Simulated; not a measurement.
```yaml
crystal:
  periodic: [false, false, false]
  atoms:
    - {symbol: Si, position_ang: [-0.151731, -0.024972, 0.030443]}
    - {symbol: S, position_ang: [1.930970, -0.335493, 0.349487]}
    - {symbol: H, position_ang: [-0.980840, -0.714928, 1.107994]}
    - {symbol: H, position_ang: [-0.503339, -0.467758, -1.358533]}
    - {symbol: H, position_ang: [-0.290356, 1.436937, 0.071151]}
basis:
  gaussian: {orbitals: def2-TZVPP}
magnetization: {spin_polarized: true, initial_magnetization: 1}
hamiltonian: {xc: pbe0, dispersion: d4}
output: {forces: true}
```

Geometry: atoms displaced at random (about 0.06 Å) from a stationary point of PBE0-D4.

Work out the structure from the coordinates.

It has 5 atoms: 3 hydrogen, 1 sulfur and 1 silicon (H3SSi). Its SMILES string is `[SiH3][S]`. Among its groups: Si–H bond. It is an open-shell species. Coordination: 1 Si tetrahedral.

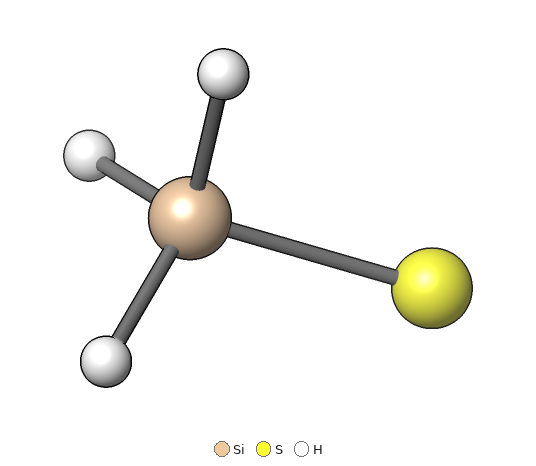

(Drawn from a calculation with the program.)

Timing: the PBE0-D4/def2-TZVPP run behind this (5 atoms in its input) took 14 s (wall time) on 2 threads (processor not recorded). The program was a development build.
